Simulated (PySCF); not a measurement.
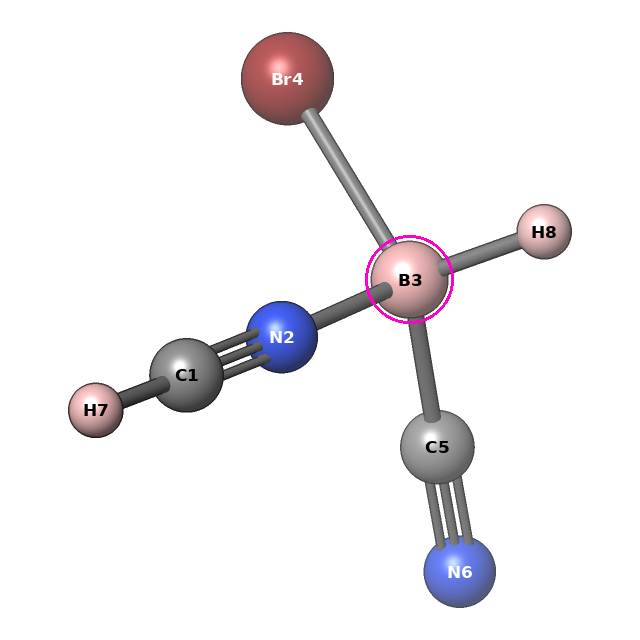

Depth is shown by fading: the farther an atom, the more it takes the colour of the background. Circles mark the stereogenic atoms. The geometry was computed by an optimisation with PBE0-D3(BJ)/def2-SVP. No frequency run is at hand to confirm it as a minimum.

**Give the R/S and E/Z labels.**

B3: R (priorities Br4 > N2 > C5 > H8).

**Write the isomeric SMILES.**

C#[N+][B@H-](Br)C#N

Cost: the PBE0-D3(BJ)/def2-SVP geometry optimisation behind this (8 atoms in its input) took 28 s of wall time on one thread of Arm Neoverse V2, with a peak memory of 0.44 GiB. The host was shared with other jobs, which can slow a run.
